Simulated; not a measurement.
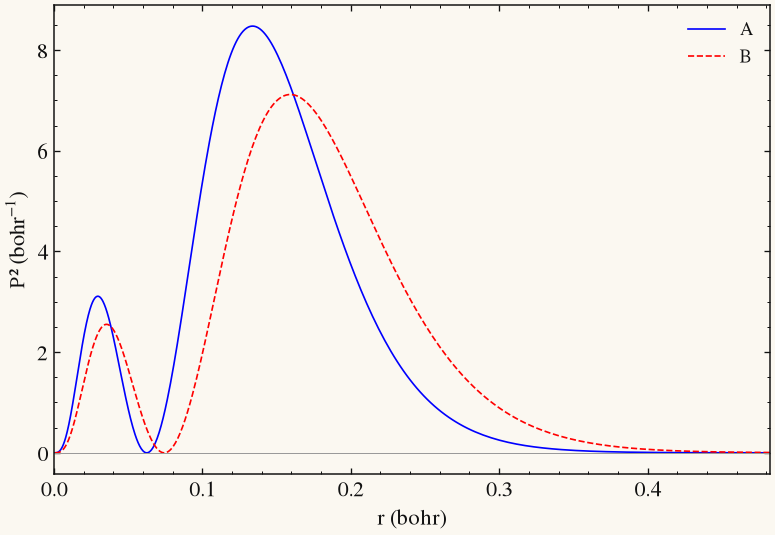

Two nuclei with the same 31 electrons, [Ar] 3d10 4s2 4p1 (high spin), were computed: Pb⁵¹⁺; Pu⁶³⁺. Computed with the in-house radial solver: scalar-relativistic Kohn-Sham, SCAN, spin-polarised, spherical densities, finite nucleus.

The plot shows P² of the 3p up orbital in both runs (large components where relativistic).

### Which curve belongs to which run?

A is Pu⁶³⁺ (⟨r⟩ = 0.144 bohr, eigenvalue −8443 eV); B is Pb⁵¹⁺ (⟨r⟩ = 0.172 bohr, eigenvalue −5782 eV). The larger nuclear charge pulls the orbital in.

Timing: of two timed runs behind this, the shorter took 0.71 s of wall time and the longer 2.6 s, on one thread (processor not recorded).
